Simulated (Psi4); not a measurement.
Single-point calculation, with input and output: GaBH₃ClO

The run: single-point calculation of GaBH₃ClO, SMILES O[B](Cl)[GaH2]. Method and program: HF/def2-TZVP, RHF (Psi4 1.11).

The geometry comes from this level: PBE0-D4/def2-TZVP.

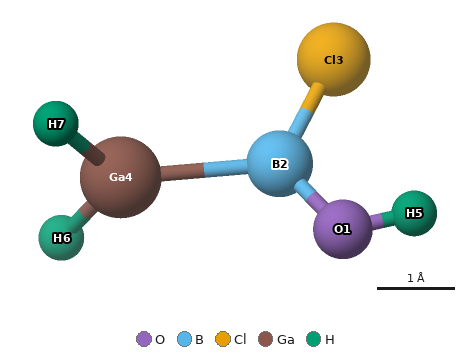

*The structure as given in the input (ball-and-stick view, seen at a tilt; atoms are numbered from 1 in the order of the input). Sticks mark near contacts.*

**The input (job.py)**
```python
import psi4

psi4.set_memory(1600000000)
psi4.set_num_threads(1)
psi4.core.set_output_file('bclgah3o.out', False)

geom = psi4.geometry("""
0 1
O     -0.845500    -1.229100     0.927100
B     -0.031900    -0.664900     0.017900
Cl     0.899000    -1.736200    -1.070500
Ga     0.202400     1.406200    -0.190800
H     -0.850900    -2.194300     0.905900
H     -0.691300     2.232500    -1.186100
H      1.318000     2.185900     0.596500
symmetry c1
""")

psi4.set_options({
    'basis': 'def2-TZVP',
    'scf_type': 'df',
    'guess': 'sapgau',
})

result, w = psi4.energy("hf", molecule=geom, return_wfn=True)
print(f'hf energy: {result:.10f} Eh')
for k, v in sorted(psi4.core.scalar_variables().items()):
    print(f'{k:45s} {v:18.10f}')
```

Run on 1 thread of AMD EPYC (Zen 5), 16 GiB of memory available, shared host.

Launch command:
```bash
python job.py
```

**The program's output**
```
=> Loading Basis Set <=

    Name: DEF2-TZVP
    Role: ORBITAL
    Keyword: BASIS

         ---------------------------------------------------------
                                   SCF
                              RHF Reference
                        1 Threads,   1525 MiB Core
         ---------------------------------------------------------

  ==> Geometry <==

    Molecular point group: c1
    Full point group: C1

    Geometry (in Angstrom), charge = 0, multiplicity = 1:

       Center              X                  Y                   Z               Mass
    ------------   -----------------  -----------------  -----------------  -----------------
         O           -1.079118485277    -1.314763864064     1.190241211634    15.994914619570
         B           -0.265518485277    -0.750563864064     0.281041211634    11.009305360000
         CL           0.665381514723    -1.821863864064    -0.807358788366    34.968852682000
         GA          -0.031218485277     1.320536135936     0.072341211634    68.925573500000
         H           -1.084518485277    -2.279963864064     1.169041211634     1.007825032230
         H           -0.924918485277     2.146836135936    -0.922958788366     1.007825032230
         H            1.084381514723     2.100236135936     0.859641211634     1.007825032230

  Running in c1 symmetry.

  Rotational constants: A =      0.20404  B =      0.05747  C =      0.04573 [cm^-1]
  Rotational constants: A =   6116.87609  B =   1723.04181  C =   1370.87887 [MHz]
  Nuclear repulsion =  275.852652829301860

  Charge       = 0
  Multiplicity = 1
  Electrons    = 64
  Nalpha       = 32
  Nbeta        = 32

  ==> Algorithm <==

  SCF Algorithm Type is DF.
  DIIS enabled.
  MOM disabled.
  Fractional occupation disabled.
  Guess Type is SAPGAU.
  Energy threshold   = 1.00e-06
  Density threshold  = 1.00e-06
  Integral threshold = 1.00e-12

  ==> Primary Basis <==

  Basis Set: DEF2-TZVP
    Blend: DEF2-TZVP
    Number of shells: 63
    Number of basis functions: 165
    Number of Cartesian functions: 187
    Spherical Harmonics?: true
    Max angular momentum: 3

   => Loading Basis Set <=

    Name: (DEF2-TZVP AUX)
    Role: JKFIT
    Keyword: DF_BASIS_SCF

   => Loading Basis Set <=

    Name: SAP_HELFEM_LARGE
    Role: ORBITAL
    Keyword: SAPGAU_BASIS

  ==> Integral Setup <==

  DFHelper Memory: AOs need 0.125 GiB; user supplied 1.118 GiB.
  SCF_SUBTYPE=INCORE selected. In-core MEM_DF algorithm will be used.
  Using in-core AOs.

  ==> MemDFJK: Density-Fitted J/K Matrices <==

    J tasked:                   Yes
    K tasked:                   Yes
    wK tasked:                   No
    Memory [MiB]:              1144
    Algorithm:                 Core
    Schwarz Cutoff:           1E-12
    Mask sparsity (%):       5.0909
    Fitting Condition:        1E-10

   => Auxiliary Basis Set <=

  Basis Set: (DEF2-TZVP AUX)
    Blend: DEF2-UNIVERSAL-JKFIT
    Number of shells: 166
    Number of basis functions: 600
    Number of Cartesian functions: 768
    Spherical Harmonics?: true
    Max angular momentum: 5

  Minimum eigenvalue in the overlap matrix is 5.3446380735E-04.
  Reciprocal condition number of the overlap matrix is 8.5230930940E-05.
    Using symmetric orthogonalization.

  ==> Pre-Iterations <==

   -------------------------------------------------------
    Irrep   Nso     Nmo     Nalpha   Nbeta   Ndocc  Nsocc
   -------------------------------------------------------
     A        165     165      32      32      32       0
   -------------------------------------------------------
    Total     165     165      32      32      32       0
   -------------------------------------------------------

  ==> Iterations <==

                           Total Energy        Delta E     RMS |[F,P]|

   @DF-RHF iter   1: -2481.84522681855697   -2.48185e+03   1.34483e-02 DIIS/ADIIS
   @DF-RHF iter   2: -2475.61559703971898    6.22963e+00   1.65201e-02 DIIS/ADIIS
   @DF-RHF iter   3: -2483.75752920631112   -8.14193e+00   5.64066e-03 DIIS/ADIIS
   @DF-RHF iter   4: -2484.11445502984361   -3.56926e-01   1.53418e-03 DIIS/ADIIS
   @DF-RHF iter   5: -2484.16318931125807   -4.87343e-02   4.31961e-04 DIIS/ADIIS
   @DF-RHF iter   6: -2484.16746182022325   -4.27251e-03   1.62338e-04 DIIS/ADIIS
   @DF-RHF iter   7: -2484.16771852964075   -2.56709e-04   3.53963e-05 DIIS
   @DF-RHF iter   8: -2484.16775709935519   -3.85697e-05   1.04445e-05 DIIS
   @DF-RHF iter   9: -2484.16776118703046   -4.08768e-06   3.87260e-06 DIIS
   @DF-RHF iter  10: -2484.16776170328831   -5.16258e-07   1.17096e-06 DIIS
   @DF-RHF iter  11: -2484.16776176420626   -6.09180e-08   2.74689e-07 DIIS
  Energy and wave function converged.

  ==> Post-Iterations <==

    Orbital Energies [Eh]
    ---------------------

    Doubly Occupied:

       1A   -378.808917     2A   -104.830778     3A    -48.163046
       4A    -42.492234     5A    -42.488786     6A    -42.488563
       7A    -20.599156     8A    -10.561039     9A     -8.027657
      10A     -8.026745    11A     -8.026624    12A     -7.679610
      13A     -6.389653    14A     -4.486323    15A     -4.479049
      16A     -4.478567    17A     -1.398732    18A     -1.198195
      19A     -1.193630    20A     -1.193198    21A     -1.186356
      22A     -1.185909    23A     -1.107159    24A     -0.784012
      25A     -0.657417    26A     -0.615236    27A     -0.575288
      28A     -0.551000    29A     -0.476855    30A     -0.474992
      31A     -0.423342    32A     -0.383859

    Virtual:

      33A      0.040076    34A      0.099088    35A      0.128613
      36A      0.148668    37A      0.168183    38A      0.180450
      39A      0.211334    40A      0.226969    41A      0.238401
      42A      0.242254    43A      0.277017    44A      0.282977
      45A      0.326670    46A      0.333796    47A      0.361680
      48A      0.395284    49A      0.398547    50A      0.443524
      51A      0.445813    52A      0.454725    53A      0.505971
      54A      0.506869    55A      0.527848    56A      0.564231
      57A      0.582221    58A      0.589348    59A      0.611069
      60A      0.614027    61A      0.657311    62A      0.677463
      63A      0.706190    64A      0.717443    65A      0.745435
      66A      0.774808    67A      0.822166    68A      0.828274
      69A      0.893551    70A      0.909719    71A      0.958364
      72A      0.976168    73A      0.989955    74A      1.055666
      75A      1.069926    76A      1.097966    77A      1.122201
      78A      1.125390    79A      1.168227    80A      1.181605
      81A      1.196641    82A      1.244156    83A      1.245204
      84A      1.256031    85A      1.327010    86A      1.331822
      87A      1.376848    88A      1.413751    89A      1.525669
      90A      1.626576    91A      1.647780    92A      1.848238
      93A      1.857601    94A      1.960774    95A      1.970956
      96A      1.996472    97A      2.037910    98A      2.058539
      99A      2.072135   100A      2.092816   101A      2.107034
     102A      2.127452   103A      2.132314   104A      2.167626
     105A      2.174798   106A      2.184515   107A      2.213914
     108A      2.244781   109A      2.258301   110A      2.291047
     111A      2.383245   112A      2.400192   113A      2.420880
     114A      2.498217   115A      2.514686   116A      2.525953
     117A      2.557465   118A      2.571484   119A      2.601130
     120A      2.606560   121A      2.615324   122A      2.643013
     123A      2.665056   124A      2.671456   125A      2.677861
     126A      2.742440   127A      2.757173   128A      2.763359
     129A      2.812060   130A      2.814303   131A      2.886326
     132A      2.966427   133A      3.042244   134A      3.098139
     135A      3.168157   136A      3.207090   137A      3.217347
     138A      3.347241   139A      3.360464   140A      3.545389
     141A      3.728681   142A      3.879052   143A      4.042092
     144A      4.052738   145A      4.364879   146A      4.563090
     147A      5.630738   148A      5.647741   149A      5.875804
     150A      5.899458   151A      5.989010   152A      6.079486
     153A      6.258280   154A      6.741753   155A      6.915296
     156A      7.144457   157A      7.186492   158A      7.373585
     159A      7.616183   160A     11.525041   161A     11.615901
     162A     12.044625   163A     15.363799   164A     25.883462
     165A     45.068630

    Final Occupation by Irrep:
              A
    DOCC [    32 ]
    NA   [    32 ]
    NB   [    32 ]

  @DF-RHF Final Energy: -2484.16776176420626

   => Energetics <=

    Nuclear Repulsion Energy =            275.8526528293018600
    One-Electron Energy =               -4009.1768991984813510
    Two-Electron Energy =                1249.1564846049727748
    Total Energy =                      -2484.1677617642067162

Computation Completed

Properties will be evaluated at   0.000000,   0.000000,   0.000000 [a0]

Properties computed using the SCF density matrix

 Multipole Moments:

 ------------------------------------------------------------------------------------
     Multipole            Electronic (a.u.)      Nuclear  (a.u.)        Total (a.u.)
 ------------------------------------------------------------------------------------

 L = 1.  Multiply by 2.5417464519 to convert [e a0] to [Debye]
 Dipole X            :          0.8086088           -1.0240106           -0.2154018
 Dipole Y            :          3.9718301           -4.4198564           -0.4480264
 Dipole Z            :         -0.8077017            1.0399872            0.2322855
 Magnitude           :                                                    0.5487095

 ------------------------------------------------------------------------------------

	total time  =          2 seconds =       0.03 minutes
```

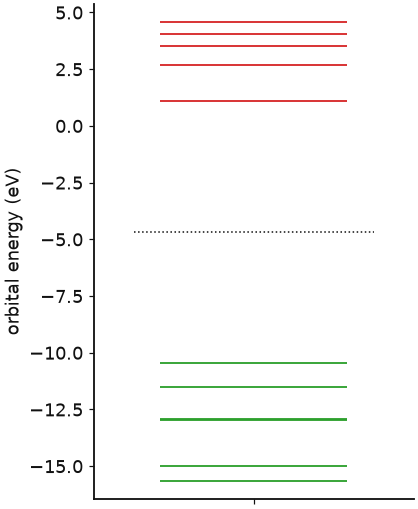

*Orbital energies near the frontier; the dotted line parts filled from empty levels, and levels within 0.02 eV of each other stand side by side.*

Highest filled −10.45 eV, lowest empty 1.09 eV, 11.54 eV apart.

**Key numbers**

- outcome: converged
- total energy: −2484.167762 hartree
- basis functions: 165
- HOMO: −10.45 eV
- LUMO: 1.09 eV
- dipole moment: 1.39 D
- wall time: 2.4 s
- peak memory: 0.42 GiB
